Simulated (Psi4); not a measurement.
# C4H2 (SMILES C#CC#C): MP2/cc-pVTZ (density fitting, density fitting for correlation, sweep point 3)

Aim: the vertical electron affinity of C4H2 at MP2/cc-pVTZ (density fitting, density fitting for correlation, sweep point 3), from 2 runs. Input form: a Python script.

The calculation is run with Psi4 1.11.

### 1 The structure to begin with

C4H2: 6 atoms, total charge 0, spin state singlet. SMILES: `C#CC#C`. The coordinates come from a PBE0-D4/def2-TZVP relaxation.

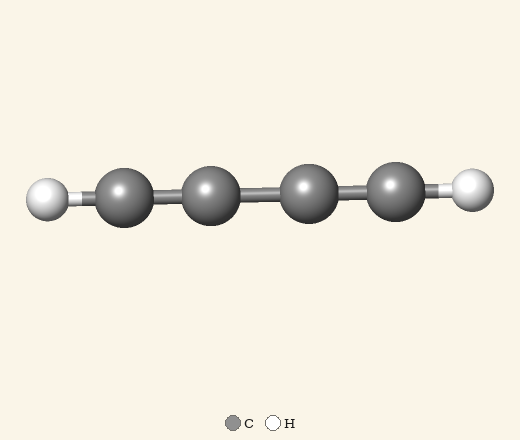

The structure, seen from a chosen angle (carbon grey, hydrogen white).

### 2 A single-point energy at MP2/cc-pVTZ (density fitting, density fitting for correlation, sweep point 3)

File job.py:

```python
import psi4

psi4.set_memory(1600000000)
psi4.set_num_threads(1)
psi4.core.set_output_file('run.log', False)

m = psi4.geometry("""
C      2.68178593    -2.08283724     1.08602560
C      0.96937281    -0.75311255     0.39253391
C     -0.96958068     0.75277240    -0.39264729
C     -2.68180483     2.08279944    -1.08604450
H      4.19498413    -3.25775556     1.69878820
H     -4.19475736     3.25811461    -1.69865592
units bohr
symmetry c1
""")

options = {'basis': 'cc-pVTZ', 'puream': True, 'scf_type': 'df', 'num_frozen_docc': 0}
psi4.set_options(options)

e, wfn = psi4.energy("mp2", return_wfn=True)
print(f'mp2 energy: {e:.10f} Eh')
for k, v in sorted(psi4.core.scalar_variables().items()):
    print(f'{k:45s} {v:18.10f}')
```

Run with:

```
$ python job.py
```

run.log:

```text
[...]
  Running in c1 symmetry.
[...]
  Nuclear repulsion =   77.394978195692673
[...]
  Multiplicity = 1
[...]
  Nalpha       = 13
  Nbeta        = 13
[...]
    Number of basis functions: 148
[...]
   @DF-RHF iter   1:  -152.49321111147637   -1.18769e+00   2.25949e-03 ADIIS/DIIS
[...]
   @DF-RHF iter   9:  -152.55125568560393   -6.55973e-11   5.36904e-09 DIIS
[...]
    Orbital Energies [Eh]
    ---------------------
    Doubly Occupied:
       1A    -11.265340     2A    -11.264154     3A    -11.257072
       4A    -11.256989     5A     -1.092657     6A     -1.021045
       7A     -0.851627     8A     -0.731869     9A     -0.704868
      10A     -0.493243    11A     -0.493243    12A     -0.369939
      13A     -0.369939
[...]
  @DF-RHF Final Energy:  -152.55125568560393
   => Energetics <=
    Nuclear Repulsion Energy =             77.3949781956926728
    One-Electron Energy =                -357.5484991883228076
    Two-Electron Energy =                 127.6022653070262152
    Total Energy =                       -152.5512556856039339
[...]
 Multipole Moments:
 ------------------------------------------------------------------------------------
     Multipole            Electronic (a.u.)      Nuclear  (a.u.)        Total (a.u.)
 ------------------------------------------------------------------------------------
 L = 1.  Multiply by 2.5417464519 to convert [e a0] to [Debye]
 Dipole X            :         -0.0001911            0.0003054            0.0001143
 Dipole Y            :         -0.0000610            0.0000998            0.0000387
 Dipole Z            :          0.0000023           -0.0000018            0.0000005
 Magnitude           :                                                    0.0001207
[...]
```

Standard output:

```text
mp2 energy: -153.2115985008 Eh
CURRENT CORRELATION ENERGY                         -0.6603428152
CURRENT ENERGY                                   -153.2115985008
CURRENT REFERENCE ENERGY                         -152.5512556856
CUSTOM SCS-MP2 CORRELATION ENERGY                  -0.6544416224
CUSTOM SCS-MP2 TOTAL ENERGY                      -153.2056973080
DD SOLVATION ENERGY                                 0.0000000000
HF KINETIC ENERGY                                 152.3044470470
HF POTENTIAL ENERGY                              -304.8557027326
HF TOTAL ENERGY                                  -152.5512556856
HF VIRIAL RATIO                                     2.0016204953
MP2 CORRELATION ENERGY                             -0.6603428152
MP2 DOUBLES ENERGY                                 -0.6603428152
MP2 OPPOSITE-SPIN CORRELATION ENERGY               -0.5011469430
MP2 SAME-SPIN CORRELATION ENERGY                   -0.1591958722
MP2 SINGLES ENERGY                                 -0.0000000000
MP2 TOTAL ENERGY                                 -153.2115985008
NUCLEAR REPULSION ENERGY                           77.3949781957
ONE-ELECTRON ENERGY                              -357.5484991883
PCM POLARIZATION ENERGY                             0.0000000000
PE ENERGY                                           0.0000000000
SCF ITERATION ENERGY                             -152.5512556856
SCF ITERATIONS                                      9.0000000000
SCF TOTAL ENERGY                                 -152.5512556856
SCS-MP2 CORRELATION ENERGY                         -0.6544416224
SCS-MP2 TOTAL ENERGY                             -153.2056973080
TWO-ELECTRON ENERGY                               127.6022653070
```

Run time: 4.8 s. Hardware: 1 thread of Intel Xeon at 2.70GHz, shared host; peak memory 0.27 GiB.

### 3 The doublet anion at the same level

File calc.py:

```python
import psi4

psi4.set_memory('1600 MB')
psi4.set_num_threads(1)
psi4.set_output_file('run.log', False)

geom = psi4.geometry("""
-1 2
C      2.68178593    -2.08283724     1.08602560
C      0.96937281    -0.75311255     0.39253391
C     -0.96958068     0.75277240    -0.39264729
C     -2.68180483     2.08279944    -1.08604450
H      4.19498413    -3.25775556     1.69878820
H     -4.19475736     3.25811461    -1.69865592
units au
symmetry c1
""")

psi4.set_options({
    'basis': 'cc-pVTZ',
    'reference': 'uhf',
    'puream': True,
    'scf_type': 'df',
    'num_frozen_docc': 0,
    'maxiter': 100,
})

result = psi4.energy("mp2")
print(f'total energy {result:.8f} hartree = {result * 27.211386:.5f} eV')
```

Run with:

```
$ python calc.py
```

run.log:

```text
[...]
  Running in c1 symmetry.
[...]
  Nuclear repulsion =   77.394978195692673
[...]
  Multiplicity = 2
[...]
  Nalpha       = 14
  Nbeta        = 13
[...]
    Number of basis functions: 148
[...]
   @DF-UHF iter   1:  -152.32109750413801   -1.01558e+00   3.37828e-03 DIIS/ADIIS
[...]
   @DF-UHF iter  15:  -152.47200450007097   -8.15703e-12   6.06994e-09 DIIS
[...]
   @S^2 Observed:                8.024311179E-01
[...]
    Orbital Energies [Eh]
    ---------------------
    Alpha Occupied:
       1A    -11.014343     2A    -11.012956     3A    -10.993294
       4A    -10.993277     5A     -0.850803     6A     -0.783240
       7A     -0.621509     8A     -0.497856     9A     -0.462877
      10A     -0.293071    11A     -0.248601    12A     -0.185484
      13A     -0.135341    14A      0.045909
    Alpha Virtual:
      15A      0.303031    16A      0.304291    17A      0.331153
      18A      0.461258    19A      0.473065    20A      0.476865
      21A      0.501628    22A      0.617167    23A      0.620645
      24A      0.626148    25A      0.633941    26A      0.677696
[...]
  @DF-UHF Final Energy:  -152.47200450007097
   => Energetics <=
    Nuclear Repulsion Energy =             77.3949781956926728
    One-Electron Energy =                -363.8433882592407258
    Two-Electron Energy =                 133.9764055634771012
    Total Energy =                       -152.4720045000709661
  UHF NO Occupations:
  HONO-2 :   12  A 1.9983671
  HONO-1 :   13  A 1.9801381
[...]
 Multipole Moments:
 ------------------------------------------------------------------------------------
     Multipole            Electronic (a.u.)      Nuclear  (a.u.)        Total (a.u.)
 ------------------------------------------------------------------------------------
 L = 1.  Multiply by 2.5417464519 to convert [e a0] to [Debye]
 Dipole X            :         -0.0002355            0.0003054            0.0000699
 Dipole Y            :         -0.0000603            0.0000998            0.0000395
 Dipole Z            :          0.0000103           -0.0000018            0.0000085
 Magnitude           :                                                    0.0000807
[...]
```

On the terminal:

```text
total energy -153.13986754 hartree = -4167.14805 eV
```

Run time: 5.1 s. Hardware: 1 thread of Intel Xeon at 2.70GHz, shared host; peak memory 0.28 GiB.

### 4 What came out

Level: MP2/cc-pVTZ (density fitting, density fitting for correlation, sweep point 3).

```
                                                                 quantity          value
                                               singlet C4H2: total energy  -153.21160 Eh
                        singlet C4H2: HOMO energy (Hartree–Fock orbitals)      -10.07 eV
                        singlet C4H2: LUMO energy (Hartree–Fock orbitals)        3.00 eV
                      singlet C4H2: HOMO–LUMO gap (Hartree–Fock orbitals)       13.06 eV
                                         singlet C4H2: correlation energy     -660.3 mEh
                                              doublet anion: total energy  -153.13987 Eh
doublet anion: HOMO energy (Hartree–Fock orbitals) (highest over α and β)        1.25 eV
 doublet anion: LUMO energy (Hartree–Fock orbitals) (lowest over α and β)        8.25 eV
                                        doublet anion: correlation energy     -667.9 mEh
                         doublet anion: ⟨S²⟩ of the reference determinant          0.802
                        vertical electron affinity (to the doublet anion)      -1.952 eV
```

**Reading.** The anion lies 1.95 eV (188 kJ/mol) above the neutral: the electron isn't bound at this level, and such a value depends on the basis. Without diffuse functions anions come out too high. The HOMO (doublet anion) lies at positive energy, 1.25 eV: the electron is unbound at this level or held by a compact basis; values depend on the basis.
